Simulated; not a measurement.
# Run report: TiBr$_{4}$, single-point calculation

The run: single-point calculation of TiBr$_{4}$, SMILES [Br][Ti]([Br])([Br])[Br]. Method and program: CCSD/STO-3G, RHF.

The geometry comes from this level: PBE0-D4/def2-TZVP.

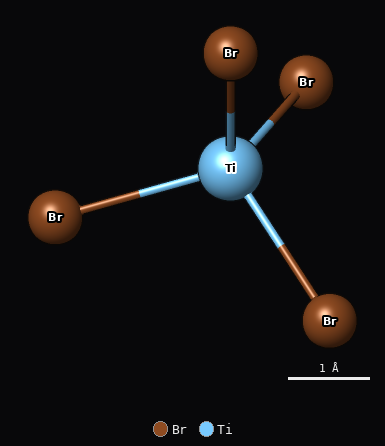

*The structure (ball-and-stick view, seen on its broad side). Sticks mark near contacts.*

**Input**
```yaml
crystal:
  periodic: [false, false, false]
  atoms:
    - {symbol: Br, position_ang: [-1.079140, 0.019370, 2.047290]}
    - {symbol: Ti, position_ang: [-0.000000, -0.000000, 0.000000]}
    - {symbol: Br, position_ang: [1.958930, -1.220370, 0.172010]}
    - {symbol: Br, position_ang: [-1.376050, -0.969680, -1.588240]}
    - {symbol: Br, position_ang: [0.496260, 2.170670, -0.631060]}
basis:
  gaussian:
    orbitals: STO-3G
scf:
  omitted_lower_state_checks: [cluster_reference, increment]
output: {orbitals: {seedname: orbitals}}
correlation:
  method: ccsd
  frozen_orbitals: {Br: 9, Ti: 5}
```

Run on 1 thread of Arm Neoverse V1, 24 GiB of memory available, shared host.

Run as:
```bash
dft run molecule.yaml --threads 1 --pin off --max-ram 3480MiB --events-out events.jsonl --progress --plain --runs-dir runs
```

**Log**
```
Functional definition: HF
  name "HF"
  exchange = exact_x
  correlation = 0
these checks for a lower state are left out or cut short: cluster_reference, increment
963 factors; integrals over basis functions are off by at most 6.7e-5 eV
mean field evaluation 1: about -299831.5896 eV, gradient 4.3e1 eV
mean field evaluation 2: about -299831.6009 eV, gradient 4.3e1 eV
mean field evaluation 4: about -299839.4711 eV, gradient 1.3e0 eV
mean field evaluation 8: about -299839.4825 eV, gradient 1.0e-2 eV
mean field -299839.48249023 eV, -11018.8977430151 hartree, gradient 4.4e-6 eV, S^2 0.000000; 0 other end points of the search recorded, 0 dependent functions left out
41 core orbitals not correlated: weight in the atoms' cores, before any rotation towards them, 1.000 or more for the frozen orbitals, at most 0.000 for the correlated occupied ones
reference -299839.48249023 eV, -11018.8977430151 hartree; 40, 40 occupied and 9, 9 virtual orbitals, 963 factors
second order -4.08318281 eV of doubles, -0.00000000 eV of singles
cycle   1  -3.75095794 eV  change    3.3e-1 eV  update   1.6e-1
cycle   2  -4.07159101 eV  change   -3.2e-1 eV  update   5.6e-2
cycle   3  -4.09370357 eV  change   -2.2e-2 eV  update   2.1e-2
cycle   4  -4.09412703 eV  change   -4.2e-4 eV  update   2.7e-3
cycle   5  -4.09386570 eV  change    2.6e-4 eV  update   8.2e-4
cycle   6  -4.09378406 eV  change    8.2e-5 eV  update   3.0e-4
cycle   7  -4.09373333 eV  change    5.1e-5 eV  update   7.4e-5
Total energy: -299843.57622356 eV, -11019.0481849401 hartree
Checks for a lower state left out: cluster_reference, increment
```

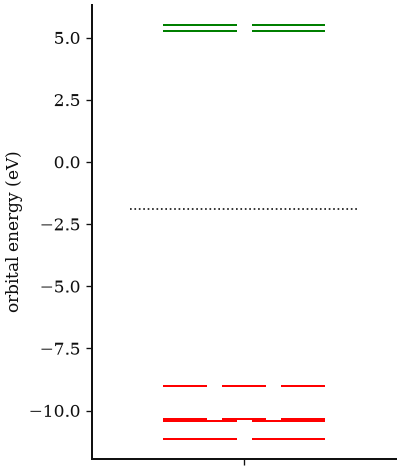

*Orbital energies near the frontier (SCF reference); the dotted line parts filled from empty levels, and levels within 0.02 eV of each other stand side by side.*

Highest filled −9.02 eV, lowest empty 5.27 eV, 14.29 eV apart.

**Results in brief**

| quantity | value |
| --- | --- |
| outcome | converged |
| total energy | −11019.048185 hartree |
| SCF energy | −11018.897743 hartree |
| MP2 energy | −11019.047797 hartree |
| CCSD energy | −11019.048185 hartree |
| correlation energy | −0.150442 hartree |
| basis functions | 90 |
| T1 diagnostic | 0.011 |
| SCF solution under orbital rotations | stable |
| HOMO of the SCF reference | −9.02 eV |
| LUMO of the SCF reference | 5.27 eV |
| wall time | 5.1 s |
| peak memory | 0.28 GiB |
